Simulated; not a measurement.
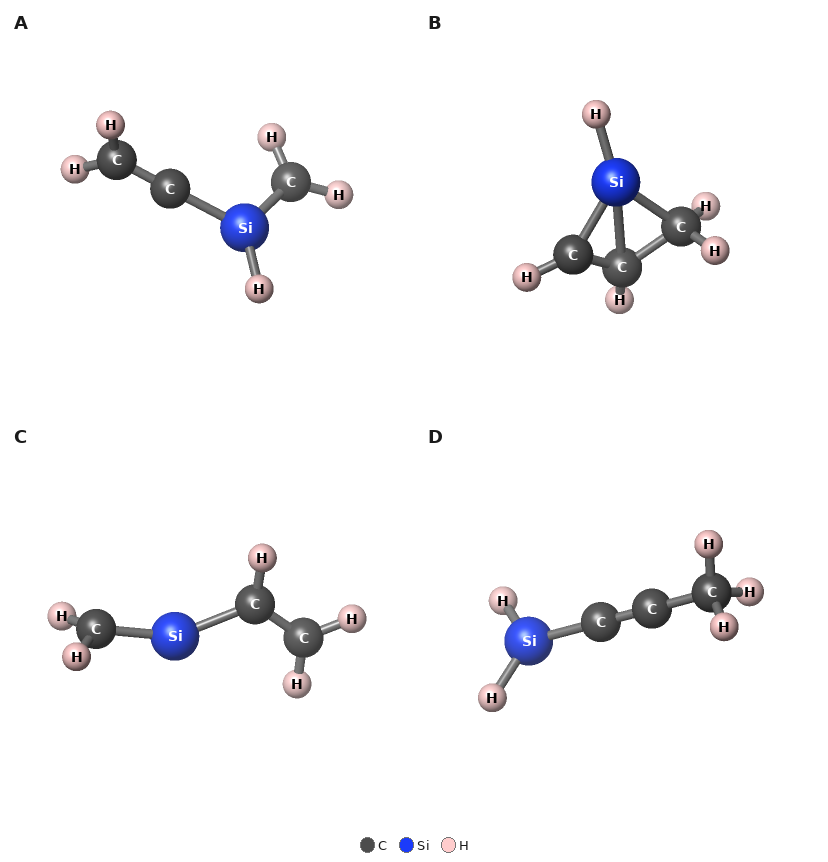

4 stationary structures of one formula. The species has charge +1 and is a spin singlet. Geometries: PBE0-D4/def2-TZVP. Electronic energies: RHF-CCSD(T) (frozen core)/def2-TZVPP, without zero-point energy. No frequency run is at hand to confirm each as a minimum. Each is one conformer, not always the lowest.

**Rank them by energy, lowest first.**

B is lowest; D lies 0.510 eV above it, C lies 1.383 eV above it, A lies 1.902 eV above it.

Run times: 4 timed runs behind this (CCSD(T)/def2-TZVPP) needed 53 to 64 s of wall time each, on 2 threads of Arm Neoverse V2 or Intel Xeon Platinum 8259CL. Shared hosts; development build.
